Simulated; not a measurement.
# Rb2NbP2: a trial structure relaxed, part 2 of 3

Where does Rb2NbP2 go from the start given, ThCr2Si2 type (I4/mmm, No. 139)?

DFT PBE, scalar-relativistic, plane waves, PAW.

## 3. Rough relaxation on the coarse mesh

input.yaml reads:

```yaml
crystal:
  lattice:
    - [-2.3121983223, 2.3121983223, 6.0666589646]
    - [2.3121983223, -2.3121983223, 6.0666589646]
    - [2.3121983223, 2.3121983223, -6.0666589646]
  atoms:
    - { symbol: Rb, position: [0.25, 0.75, 0.5] }
    - { symbol: Rb, position: [0.75, 0.25, 0.5] }
    - { symbol: Nb, position: [0.0, 0.0, 0.0] }
    - { symbol: P, position: [0.626, 0.626, 0.0] }
    - { symbol: P, position: [0.374, 0.374, 0.0] }
basis:
  ecutwfc: 420
kpoints:
  mp_grid: { grid: [6, 6, 6] }
hamiltonian:
  xc: pbe
scf:
  occupations: { method: gaussian, width: 0.1 }
  lower_state_search: "off"
output:
  forces: true
  stress: true
  eigenvalues: true
relax:
  adjacent_minimum: "off"
  f_tol: 0.04
  max_steps: 70
  cell: { stress_tol: 0.4 }
```

The run is started by

```console
dft run input.yaml --threads 1 --pin off --max-ram 2560MiB --backend cpu --events-out ev --progress --plain --runs-dir out
```

Output:

```text
Warning: RAYON_NUM_THREADS=1 ignored (pool sized by the plan → 1); use --threads N
basis.fft_grid_basis auto: the FFT boxes are laid along the combinations [[1, 0, 1], [0, 1, 1], [0, 0, 1]] of the cell's own vectors, 4.624, 4.624 and 6.892 Å long. The dense box has 32×32×48 points. Along the cell's own vectors, as sized, it would have 48×48×48, 2.25 times as many. Of the 16 symmetry operations that the crystal satisfies within crystal.symmetry.tolerance (time reversal apart; of a slab, those that keep its plane) the dense box along the cell's own vectors carries 16, and the one as laid loses 12 of those. basis.fft_grid_basis: typed keeps the cell's own vectors: state it where this run's energies or levels are differenced outside the engine with another run's, or held beside a run that keeps those vectors.
Engine: dft, aarch64-unknown-linux-gnu
Pseudopotentials: kind: paw
Pseudopotential: Rb, paw, valence charge 9, recommended cutoff 420 eV (normal), Rb.paw
Pseudopotential: Nb, paw, valence charge 13, recommended cutoff 420 eV (normal), Nb.paw
Pseudopotential: P, paw, valence charge 5, recommended cutoff 420 eV (normal), P.paw
Functional definition: PBE
  parameter kappa = 0.804
  parameter beta = 0.06672455060314922
  exchange = pbe_x(kappa = kappa, mu = beta*pi^2/3)
  correlation = pbe_c(beta = beta)
Crystal: 5 atoms, lattice volume = 129.736 Å³
Basis set: ecut = 420 eV, 2533 PW (Γ), FFT grids on a1+a3, a2+a3, a3, exchange–correlation on 64×64×96 points (8 copies of the dense FFT grid, shifted against one another)
Bands: 26, of which v1, the nominal top of the filled ones, is band 21 counted from 1 (20 counted from 0)
Symmetry: 16 space group operations
Space group: I4/mmm (ITA 139), of the structure as read, at distance tolerance 5.1e-5 Å
k-points: 30 of 216
Non-local potential: Rb, projectors of the file, l = 0: 3, l = 1: 2, l = 2: 2
Non-local potential: Nb, projectors of the file, l = 0: 3, l = 1: 2, l = 2: 2, l = 3: 1
Non-local potential: P, projectors of the file, l = 0: 2, l = 1: 2, l = 2: 2
PAW form: soft (Blöchl's): semilocal exchange-correlation on the pseudo side does not see the compensation charge
PAW one-centre angular grid: Rb, 110 points (default); XC on 64 Gauss nodes
PAW one-centre angular grid: Nb, 590 points (default); XC on 64 Gauss nodes
PAW one-centre angular grid: P, 110 points (default); XC on 64 Gauss nodes
Initial density: superposition of atomic densities (neutral atoms: chi_scale 0, normalization atom), corrected by the library's trained network
Initial wavefunctions: pseudopotential atomic-orbital guess
Functional: x = pbe(κ = 0.804, μ = 0.2195149727645171), c = pbe(β = 0.06672455060314922)
SCF iter   1: F=—  HF=-12589.282040 eV  |F-HF|=—  |Δ(HF+E_count)|=         —  Δρ=4.45e-3  dr2=4.04e-2  ethr=1.77e-3  ⟨swp⟩=8.1  Hψ=4296  notcnv=0
preconditioner: auto → Kerker (q_TF=auto, 2.252 Å⁻¹)  [metal: Δε(μ)=0.052 eV  Ē_g=7.334 eV  σ=0.100 eV  W_gap=0.28  n_scr=32 (ndim 8)  ℏωp=17.6 eV  f_vac=0.000  D(μ)=5.53/eV (n_scr^D=36)]
SCF iter   2: F=—  HF=-12589.276073 eV  |F-HF|=—  |Δ(HF+E_count)|=   5.97e-3  Δρ=2.65e-3  dr2=2.35e-2  ethr=9.86e-5  ⟨swp⟩=1.9  Hψ=1196  notcnv=0
SCF iter   3: F=—  HF=-12589.274136 eV  |F-HF|=—  |Δ(HF+E_count)|=   1.94e-3  Δρ=9.48e-4  dr2=1.95e-3  ethr=5.73e-5  ⟨swp⟩=1.6  Hψ=830  notcnv=0
SCF iter   4: F=—  HF=-12589.274009 eV  |F-HF|=—  |Δ(HF+E_count)|=   1.27e-4  Δρ=4.43e-4  dr2=5.87e-4  ethr=4.76e-6  ⟨swp⟩=2.0  Hψ=900  notcnv=0
SCF iter   5: F=—  HF=-12589.273972 eV  |F-HF|=—  |Δ(HF+E_count)|=   3.69e-5  Δρ=8.88e-5  dr2=3.39e-5  ethr=1.43e-6  ⟨swp⟩=2.0  Hψ=953  notcnv=0
SCF iter   6: F=—  HF=-12589.273965 eV  |F-HF|=—  |Δ(HF+E_count)|=   7.10e-6  Δρ=3.53e-5  dr2=2.83e-6  ethr=8.26e-8  ⟨swp⟩=2.0  Hψ=971  notcnv=0
SCF iter   7: F=—  HF=-12589.273965 eV  |F-HF|=—  |Δ(HF+E_count)|=   1.50e-7  Δρ=7.85e-6  dr2=1.69e-7  ethr=6.90e-9  ⟨swp⟩=2.8  Hψ=1466  notcnv=0
SCF iter   8: F=-12589.273965 eV  HF=-12589.273965 eV  |F-HF|=1.14e-8  |Δ(HF+E_count)|=   3.95e-9  Δρ=2.84e-6  dr2=2.18e-8  ethr=2.44e-10  ⟨swp⟩=7.7  Hψ=3491  notcnv=0
SCF 1 converged in 8 iterations: F = -12589.273965 eV  dr2 = 2.18e-8
relax step   1: F+E_penalty+E_count = -12589.27396473 eV  Δ(F+E_penalty+E_count) = +0.000e0 eV  max|allowed force component| = 5.312e0 eV/Å  Δτ_max = 0.0000 Å  P = +6.341 GPa  Ω = 129.736 Å³  (8 SCF iters, dr2 threshold 1.00e-7 eV, accepted)
Crystal: 5 atoms, lattice volume = 132.193 Å³
Basis set: ecut = 420 eV, 2565 PW (Γ), FFT grids on a1+a3, a2+a3, a3, exchange–correlation on 64×64×96 points (8 copies of the dense FFT grid, shifted against one another)
Initial density: handed on by an earlier stage of this run
Initial wavefunctions: those handed on with the density
SCF iter   1: F=—  HF=-12591.468257 eV  |F-HF|=—  |Δ(HF+E_count)|=         —  Δρ=1.86e-2  dr2=1.51e0  ethr=3.10e-3  ⟨swp⟩=6.8  Hψ=3272  notcnv=0
preconditioner: auto → Kerker (q_TF=auto, 2.245 Å⁻¹)  [metal: Δε(μ)=0.014 eV  Ē_g=7.414 eV  σ=0.100 eV  W_gap=0.08  n_scr=32 (ndim 8)  ℏωp=17.4 eV  f_vac=0.000  D(μ)=4.61/eV (n_scr^D=32)]
SCF iter   2: F=—  HF=-12591.399965 eV  |F-HF|=—  |Δ(HF+E_count)|=   6.83e-2  Δρ=7.96e-3  dr2=2.59e-1  ethr=3.10e-3  ⟨swp⟩=1.2  Hψ=1032  notcnv=0
SCF iter   3: F=—  HF=-12591.381564 eV  |F-HF|=—  |Δ(HF+E_count)|=   1.84e-2  Δρ=2.69e-3  dr2=2.84e-2  ethr=6.31e-4  ⟨swp⟩=1.8  Hψ=900  notcnv=0  defer=1
SCF iter   4: F=—  HF=-12591.378761 eV  |F-HF|=—  |Δ(HF+E_count)|=   2.80e-3  Δρ=5.60e-4  dr2=5.22e-4  ethr=6.91e-5  ⟨swp⟩=1.9  Hψ=872  notcnv=0  defer=1
SCF iter   5: F=—  HF=-12591.378923 eV  |F-HF|=—  |Δ(HF+E_count)|=   1.62e-4  Δρ=2.47e-4  dr2=1.44e-4  ethr=1.27e-6  ⟨swp⟩=2.0  Hψ=1058  notcnv=0  defer=1
SCF iter   6: F=—  HF=-12591.378933 eV  |F-HF|=—  |Δ(HF+E_count)|=   9.96e-6  Δρ=4.18e-5  dr2=4.42e-6  ethr=3.51e-7  ⟨swp⟩=1.6  Hψ=858  notcnv=0  defer=4
SCF iter   7: F=—  HF=-12591.378934 eV  |F-HF|=—  |Δ(HF+E_count)|=   9.73e-7  Δρ=1.45e-5  dr2=7.41e-7  ethr=1.22e-9  ⟨swp⟩=9.1  Hψ=3856  notcnv=0
SCF iter   8: F=-12591.378934 eV  HF=-12591.378934 eV  |F-HF|=3.82e-9  |Δ(HF+E_count)|=   7.01e-9  Δρ=2.50e-6  dr2=1.35e-8  ethr=1.22e-9  ⟨swp⟩=4.0  Hψ=2289  notcnv=0
SCF 2 converged in 8 iterations: F = -12591.378934 eV  dr2 = 1.35e-8
relax step   2: F+E_penalty+E_count = -12591.37893397 eV  Δ(F+E_penalty+E_count) = -2.105e0 eV  max|allowed force component| = 4.747e0 eV/Å  Δτ_max = 0.1990 Å  P = +2.014 GPa  Ω = 132.193 Å³  energy of the carried Pulay correction = -1.411e-4 eV  (8 SCF iters, dr2 threshold 5.00e-7 eV, accepted)
Crystal: 5 atoms, lattice volume = 131.818 Å³
Basis set: ecut = 420 eV, 2557 PW (Γ), FFT grids on a1+a3, a2+a3, a3, exchange–correlation on 64×64×96 points (8 copies of the dense FFT grid, shifted against one another)
iter 1 solved again at ethr=1.24e-3 eV; its pass at ethr=3.10e-3 eV (dr2=5.07e-1 eV) is discarded
SCF iter   1: F=—  HF=-12593.138827 eV  |F-HF|=—  |Δ(HF+E_count)|=         —  Δρ=1.07e-2  dr2=4.20e-1  ethr=1.24e-3  ⟨swp⟩=1.4  Hψ=4429  notcnv=0
preconditioner: auto → Kerker (q_TF=auto, 2.246 Å⁻¹)  [metal: Δε(μ)=0.036 eV  Ē_g=7.843 eV  σ=0.100 eV  W_gap=0.20  n_scr=32 (ndim 8)  ℏωp=17.4 eV  f_vac=0.000  D(μ)=5.74/eV (n_scr^D=44)]
SCF iter   2: F=—  HF=-12593.111671 eV  |F-HF|=—  |Δ(HF+E_count)|=   2.72e-2  Δρ=5.58e-3  dr2=1.15e-1  ethr=1.02e-3  ⟨swp⟩=1.8  Hψ=885  notcnv=0
SCF iter   3: F=—  HF=-12593.100384 eV  |F-HF|=—  |Δ(HF+E_count)|=   1.13e-2  Δρ=1.82e-3  dr2=1.05e-2  ethr=2.81e-4  ⟨swp⟩=1.9  Hψ=887  notcnv=0
SCF iter   4: F=—  HF=-12593.099131 eV  |F-HF|=—  |Δ(HF+E_count)|=   1.25e-3  Δρ=5.65e-4  dr2=7.21e-4  ethr=2.57e-5  ⟨swp⟩=1.8  Hψ=859  notcnv=0
SCF iter   5: F=—  HF=-12593.099099 eV  |F-HF|=—  |Δ(HF+E_count)|=   3.25e-5  Δρ=1.90e-4  dr2=7.55e-5  ethr=1.76e-6  ⟨swp⟩=2.6  Hψ=1342  notcnv=0
SCF iter   6: F=—  HF=-12593.099106 eV  |F-HF|=—  |Δ(HF+E_count)|=   7.11e-6  Δρ=4.23e-5  dr2=4.81e-6  ethr=1.84e-7  ⟨swp⟩=2.1  Hψ=979  notcnv=0
SCF iter   7: F=-12593.099106 eV  HF=-12593.099106 eV  |F-HF|=1.34e-7  |Δ(HF+E_count)|=   2.29e-7  Δρ=9.38e-6  dr2=2.22e-7  ethr=1.22e-9  ⟨swp⟩=9.0  Hψ=4105  notcnv=0
SCF 3 converged in 7 iterations: F = -12593.099106 eV  dr2 = 2.22e-7
relax step   3: F+E_penalty+E_count = -12593.09910598 eV  Δ(F+E_penalty+E_count) = -1.720e0 eV  max|allowed force component| = 3.400e0 eV/Å  Δτ_max = 0.1928 Å  P = +0.304 GPa  Ω = 131.818 Å³  energy of the carried Pulay correction = -1.197e-4 eV  (7 SCF iters, dr2 threshold 5.00e-7 eV, accepted)
[... 12 lines left out ...]
relax step   4: F+E_penalty+E_count = -12593.76881654 eV  Δ(F+E_penalty+E_count) = -6.697e-1 eV  max|allowed force component| = 2.617e0 eV/Å  Δτ_max = 0.1949 Å  P = +2.427 GPa  Ω = 130.560 Å³  energy of the carried Pulay correction = -4.758e-5 eV  (7 SCF iters, dr2 threshold 5.00e-7 eV, accepted)
[... 11 lines left out ...]
relax step   5: F+E_penalty+E_count = -12594.38286973 eV  Δ(F+E_penalty+E_count) = -6.141e-1 eV  max|allowed force component| = 6.708e-1 eV/Å  Δτ_max = 0.0362 Å  P = -1.628 GPa  Ω = 131.519 Å³  energy of the carried Pulay correction = -1.026e-4 eV  (7 SCF iters, dr2 threshold 5.00e-7 eV, accepted)
[... 12 lines left out ...]
relax step   6: F+E_penalty+E_count = -12594.90207436 eV  Δ(F+E_penalty+E_count) = -5.192e-1 eV  max|allowed force component| = 2.408e-1 eV/Å  Δτ_max = 0.0537 Å  P = -2.402 GPa  Ω = 127.226 Å³  energy of the carried Pulay correction = +1.468e-4 eV  (7 SCF iters, dr2 threshold 5.00e-7 eV, accepted)
[... 12 lines left out ...]
relax step   7: F+E_penalty+E_count = -12595.28098976 eV  Δ(F+E_penalty+E_count) = -3.789e-1 eV  max|allowed force component| = 3.174e-1 eV/Å  Δτ_max = 0.0192 Å  P = -1.325 GPa  Ω = 117.907 Å³  energy of the carried Pulay correction = +7.182e-4 eV  (7 SCF iters, dr2 threshold 5.00e-7 eV, accepted)
[... 12 lines left out ...]
relax step   8: F+E_penalty+E_count = -12595.32866705 eV  Δ(F+E_penalty+E_count) = -4.768e-2 eV  max|allowed force component| = 2.982e-2 eV/Å  Δτ_max = 0.0073 Å  P = -0.266 GPa  Ω = 114.179 Å³  energy of the carried Pulay correction = +9.591e-4 eV  (6 SCF iters, dr2 threshold 5.00e-7 eV, accepted)
[... 11 lines left out ...]
relax step   9: F+E_penalty+E_count = -12595.33181284 eV  Δ(F+E_penalty+E_count) = -3.146e-3 eV  max|allowed force component| = 2.181e-2 eV/Å  Δτ_max = 0.0017 Å  P = +0.010 GPa  Ω = 113.338 Å³  energy of the carried Pulay correction = +1.014e-3 eV  (6 SCF iters, dr2 threshold 5.00e-7 eV, accepted)
Basis set: ecut = 420 eV, 2203 PW (Γ), FFT grids on a1+a3, a2+a3, a3, exchange–correlation on 54×54×108 points (8 copies of the dense FFT grid, shifted against one another)
Initial wavefunctions: pseudopotential atomic-orbital guess (no wavefunctions were taken with the density)
iter 1 solved again at ethr=2.70e-6 eV; its pass at ethr=3.10e-3 eV (dr2=1.11e-3 eV) is discarded
SCF iter   1: F=—  HF=-12595.341068 eV  |F-HF|=—  |Δ(HF+E_count)|=         —  Δρ=3.73e-4  dr2=2.10e-5  ethr=2.70e-6  ⟨swp⟩=3.7  Hψ=6502  notcnv=0
preconditioner: auto → Kerker (q_TF=auto, 2.303 Å⁻¹)  [metal: Δε(μ)=0.055 eV  Ē_g=9.471 eV  σ=0.100 eV  W_gap=0.30  n_scr=24 (ndim 8)  ℏωp=18.8 eV  f_vac=0.000  D(μ)=4.19/eV (n_scr^D=32)]
SCF iter   2: F=—  HF=-12595.341125 eV  |F-HF|=—  |Δ(HF+E_count)|=   5.71e-5  Δρ=1.99e-4  dr2=5.64e-6  ethr=5.12e-8  ⟨swp⟩=2.9  Hψ=1460  notcnv=0
SCF iter   3: F=—  HF=-12595.341150 eV  |F-HF|=—  |Δ(HF+E_count)|=   2.43e-5  Δρ=1.07e-5  dr2=4.89e-8  ethr=1.38e-8  ⟨swp⟩=2.0  Hψ=1427  notcnv=0
SCF iter   4: F=—  HF=-12595.341151 eV  |F-HF|=—  |Δ(HF+E_count)|=   1.70e-6  Δρ=1.72e-6  dr2=4.83e-9  ethr=1.19e-10  ⟨swp⟩=2.3  Hψ=1185  notcnv=0
iter 5 did not close the SCF: its close was put off for the readings that it lacked (scf_convergence_deferred on its scf_iter line)
SCF iter   5: F=-12595.341151 eV  HF=-12595.341151 eV  |F-HF|=1.26e-10  |Δ(HF+E_count)|=  2.60e-10  Δρ=3.70e-7  dr2=2.94e-10  ethr=1.18e-11  ⟨swp⟩=2.0  Hψ=867  notcnv=0
SCF iter   6: F=-12595.341151 eV  HF=-12595.341151 eV  |F-HF|=2.00e-11  |Δ(HF+E_count)|=  9.09e-12  Δρ=1.08e-7  dr2=3.10e-11  ethr=1.00e-12  ⟨swp⟩=5.9  Hψ=3282  notcnv=0
SCF 10 converged in 6 iterations: F = -12595.341151 eV  dr2 = 3.10e-11
relax step  10: F+E_penalty+E_count = -12595.34115133 eV  Δ(F+E_penalty+E_count) = -9.338e-3 eV  max|allowed force component| = 2.606e-2 eV/Å  Δτ_max = 0.0000 Å  P = +0.127 GPa  Ω = 113.338 Å³  stress off target by 3.08e-1 GPa  SCF on the basis re-selected at this cell (its energy is not comparable with the rows above)  (6 SCF iters)
basis re-selected at this cell: Δ(F+E_penalty+E_count) = -9.338e-3 eV, ΔP = +0.117 GPa vs the last step (what re-selecting the basis moved, of the pressure what is left beyond the Pulay correction that the steps carried, after the strain that the cell walked since its last selection, with what the two solves' SCF thresholds leave and, on support functions, any second-order correction that the steps lacked; it is no measure of the basis error at this ecutwfc). The dense FFT grid was sized anew with the basis: this SCF ran on 27×27×54 points, the steps before it on 32×32×48, so part of this shift can come from that change (see relax.cell in the input reference). This SCF's stress stands 3.08e-1 GPa from its target on what of the cell is left free (relax.cell.stress_tol is 4.00e-1 GPa) and its largest allowed force component is 2.61e-2 eV/Å (relax.f_tol is 4.00e-2 eV/Å): within both
SCF converged after 6 iterations
Free energy (F): -12595.341151 eV
Harris-Foulkes:  -12595.341151 eV  (|F-HF|=2.00e-11)
Internal energy: -12595.320218 eV  (E = F + TS)
E sigma→0 (E₀):  -12595.330685 eV
Entropy (-TS):   -0.020933 eV (-4.187 meV/atom)
Fermi energy:    10.514500 eV
--- Per-component energies (eV) ---
  E_band       = -222.412967
  E_kinetic    = 920.718729
  E_local      = -1989.465202  (includes V_loc(G=0)·N_el)
  E_nonlocal   = 534.598412
  E_hartree    = 558.078271
  E_xc         = -559.774773
  E_vxc        = -608.808490  (∫ρ·V_xc dr)
  E_paw        = -9447.823147  (= ΣΔE_a)
  E_vpaw       = -195.613006  (= ΣTr[D̂ρ^β])
  E_aug_tail   = 0.000012  (compensation charges beyond the density's cutoff)
  E_ewald      = -2611.652520
  E_smearing   = -0.020933  (= −TS)
  E_closure    = 0.000000  (closes the sum)
  Σ components = -12595.341151   (vs F -12595.341151, Δ=0.00e0)
--- Forces (eV/Å), atoms counted from 1 ---
  atom   1  Rb    -0.00000000    -0.00000000    -0.00000000
  atom   2  Rb     0.00000000     0.00000000     0.00000000
  atom   3  Nb     0.00000000     0.00000000     0.00000000
  atom   4  P     -0.00000000    -0.00000000     0.02606050
  atom   5  P      0.00000000     0.00000000    -0.02606050
  max |Σ_I F_I| component: 6.94e-18 eV/Å
--- Stress (GPa, compression-positive) ---
        0.036542       0.000000       0.000000
        0.000000       0.036542      -0.000000
       -0.000000       0.000000       0.307875
  P = ⅓ Tr σ = 0.1270 GPa (1.270 kbar)
--- Band table (eV; the first three rows and the last of 30) ---
  k-point 0: bands = ["-45.3976", "-21.5101", "-21.5101", "-21.1435", "-19.1905", "-17.5473", "-4.2782", "-4.2782", "-3.3529", "-2.5805", "-1.4671", "-0.6899", "-0.6899", "2.1521", "5.6968", "7.6861", "7.6861", "8.7023", "9.1113", "9.1970", "9.1970", "10.2105", "10.7059", "11.2711", "12.1993", "12.8976"]
  k-point 1: bands = ["-45.3970", "-21.5182", "-21.5173", "-21.1418", "-18.9995", "-17.7669", "-4.5491", "-3.4018", "-3.1122", "-2.4731", "-1.9929", "-1.6793", "-0.5603", "2.1692", "5.9001", "6.3279", "6.9118", "8.6024", "9.6758", "9.9486", "9.9928", "10.0074", "10.8595", "11.4290", "12.6800", "13.0338"]
  k-point 2: bands = ["-45.3957", "-21.5326", "-21.5317", "-21.1387", "-18.5796", "-18.1645", "-5.0241", "-4.3202", "-2.5658", "-2.0660", "-2.0391", "-1.3892", "-0.2870", "2.2172", "5.4933", "6.3512", "6.4296", "7.7132", "8.6091", "9.7639", "11.0543", "11.1761", "11.2647", "12.7198", "12.9072", "13.0782"]
  k-point 29: bands = ["-45.3976", "-21.5101", "-21.5101", "-21.1437", "-19.1901", "-17.5473", "-4.2781", "-4.2781", "-3.6533", "-2.0080", "-1.4658", "-0.6898", "-0.6898", "1.4319", "6.4928", "7.8442", "7.8442", "8.6463", "8.8850", "8.8850", "9.1093", "10.2171", "10.9742", "11.2971", "12.2988", "12.6277"]
--- Relaxed structure (9 steps of the walk, 9 accepted, 1 SCFs on fresh bases) ---
  F+E_penalty+E_count = -12595.34115133 eV   max|allowed force component| = 2.606e-2 eV/Å   (the final SCF, on the basis selected at the relaxed cell)
  cell:  # Å, volume = 113.3385 Å³
    - [-1.9887854768058784, 1.9887854768058786, 7.163767146484223]
    - [1.9887854768058784, -1.9887854768058786, 7.163767146484223]
    - [1.9887854768058784, 1.9887854768058786, -7.163767146484223]
  atoms:
    - { symbol: Rb, position: [0.2500000000000001, 0.75, 0.49999999999999994] }
    - { symbol: Rb, position: [0.75, 0.2500000000000001, 0.5] }
    - { symbol: Nb, position: [5.718875862642741e-19, 5.718875862642751e-19, 8.312675848216213e-34] }
    - { symbol: P, position: [0.5750792577588538, 0.5750792577588538, 8.481333396257155e-34] }
    - { symbol: P, position: [0.4249207422411464, 0.4249207422411464, 7.83796951921237e-34] }
```

Wall time 75 s (1 thread of Arm Neoverse V1, shared host); peak memory 0.42 GiB.

Relaxation path:

| step | E - E(step 1) (eV/cell) | largest force component (eV/Å) | pressure (GPa) | volume (Å³) |
| --- | --- | --- | --- | --- |
| 1 | 0.0000 | 5.3124 | 6.34 | 129.74 |
| 2 | -2.1050 | 4.7467 | 2.01 | 132.19 |
| 3 | -3.8251 | 3.3996 | 0.30 | 131.82 |
| 4 | -4.4949 | 2.6169 | 2.43 | 130.56 |
| 5 | -5.1089 | 0.6708 | -1.63 | 131.52 |
| 6 | -5.6281 | 0.2408 | -2.40 | 127.23 |
| 7 | -6.0070 | 0.3174 | -1.32 | 117.91 |
| 8 | -6.0547 | 0.0298 | -0.27 | 114.18 |
| 9 | -6.0578 | 0.0218 | 0.01 | 113.34 |
| 10 | -6.0672 | 0.0261 | 0.13 | 113.34 |

Step 1 is the start. Step 10 repeats the geometry before it on a plane-wave basis chosen anew for that cell, so its energy need not be comparable with the rows above.

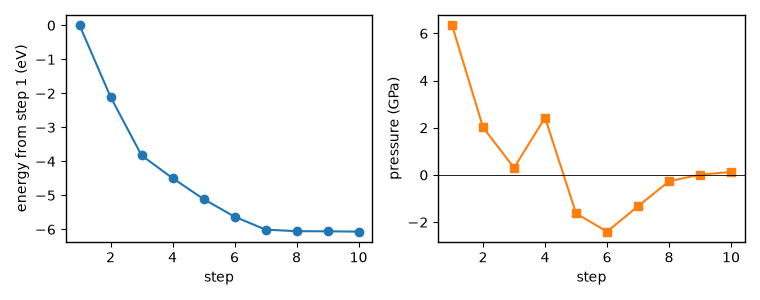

Energy and pressure along the relaxation.

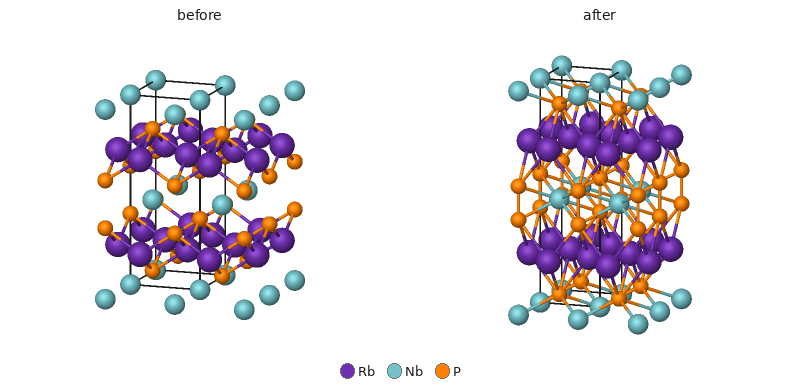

The structure before (left) and after (right) the relaxation, drawn at the same scale.

Lengths and angles in the start's conventional setting:

|  | before | after | change |
| --- | --- | --- | --- |
| a (Å) | 4.624 | 3.978 | -14.0 % |
| b (Å) | 4.624 | 3.978 | -14.0 % |
| c (Å) | 12.133 | 14.328 | +18.1 % |
| volume (Å³/atom) | 25.95 | 22.67 | -12.6 % |
| shortest distance (Å) | 2.759 | 2.151 | -22.0 % |
| space group (0.01 Å) | I4/mmm | I4/mmm | same |

Forces and stress were held to the start's 16 operations: a distortion of lower symmetry was not tested.

[end of part 2 of 3]
